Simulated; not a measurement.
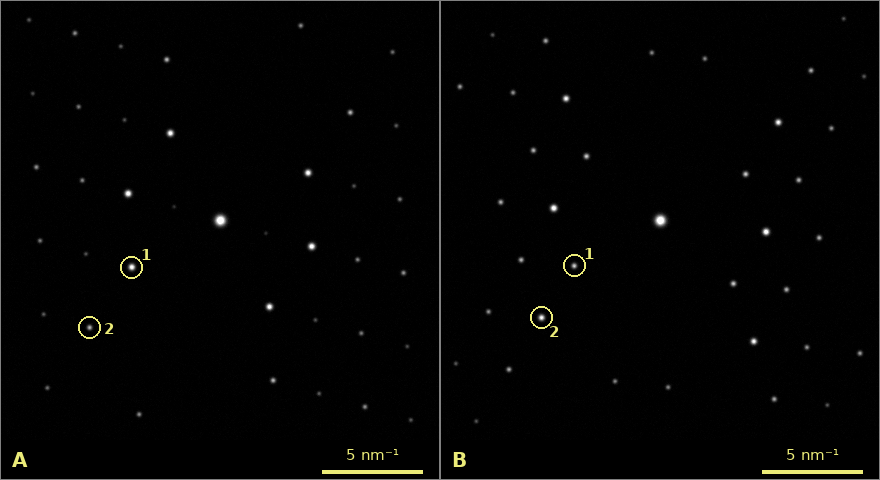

Kinematic electron diffraction patterns (120 kV, B = 0.5 Å², same scale) along [111] of the run's own cell, for the start and the end of one relaxation of Si3B2 with DFT PBE, scalar-relativistic, plane waves, PAW. k mesh 6×6×12. The start is a generated model structure, and the relaxation ends in the nearest stationary point of its symmetry, not necessarily the ground state. Spot 1 is -2 1 1 and spot 2 is -3 1 2 in both.

Start structure:

```yaml
crystal:
  lattice:
    - [5.89475, 0.00000, 0.00000]
    - [0.00000, 5.89475, 0.00000]
    - [0.00000, 0.00000, 3.04003]
  atoms:
    - { symbol: Si, position: [0.00000, 0.00000, 0.00000] }
    - { symbol: Si, position: [0.50000, 0.50000, 0.00000] }
    - { symbol: Si, position: [0.18621, 0.68621, 0.50000] }
    - { symbol: Si, position: [0.31379, 0.18621, 0.50000] }
    - { symbol: Si, position: [0.81379, 0.31379, 0.50000] }
    - { symbol: Si, position: [0.68621, 0.81379, 0.50000] }
    - { symbol: B, position: [0.39586, 0.89586, 0.00000] }
    - { symbol: B, position: [0.10414, 0.39586, 0.00000] }
    - { symbol: B, position: [0.60414, 0.10414, 0.00000] }
    - { symbol: B, position: [0.89586, 0.60414, 0.00000] }
```

Question: Which pattern belongs to the start structure, and which to the relaxed one?

Answer: A is the start: its cell gives d(1) = 1.992 Å, d(2) = 1.178 Å and an angle of 11.4°. B is the relaxed structure, with d(1) = 2.048 Å (+2.8 %), d(2) = 1.297 Å (+10.1 %) and 11.4°.

Question: Name reflections whose intensity changes strongly on relaxation.

Answer: 3 -2 -1 goes from 1.2 to 16 % of the strongest spot; 3 -1 -2 goes from 17 to 59 % of the strongest spot; 1 -2 1 goes from 81 to 25 % of the strongest spot.

Question: What did the relaxation do to the structure and the energy?

Answer: The volume changed by +8.7 % to 11.48 Å³ an atom; with the mean shift removed, the atoms moved by up to 1.04 Å relative to the cell; the space group stayed P4/mbm (No. 127); the free energy fell by 250 meV an atom. Relaxed cell: a = 5.273 Å, b = 5.273 Å, c = 4.129 Å, α = 90.00°, β = 90.00°, γ = 90.00°.

Run time: the PBE cell relaxation behind this (10 atoms in its input) took 3.2 min on one thread of Arm Neoverse V2, with a peak memory of 0.46 GiB. Command: `dft run input.yaml --threads 1 --pin off --max-ram 2560MiB --backend cpu --events-out ev --progress --plain --runs-dir out`. The host was shared, and the program was a development build.
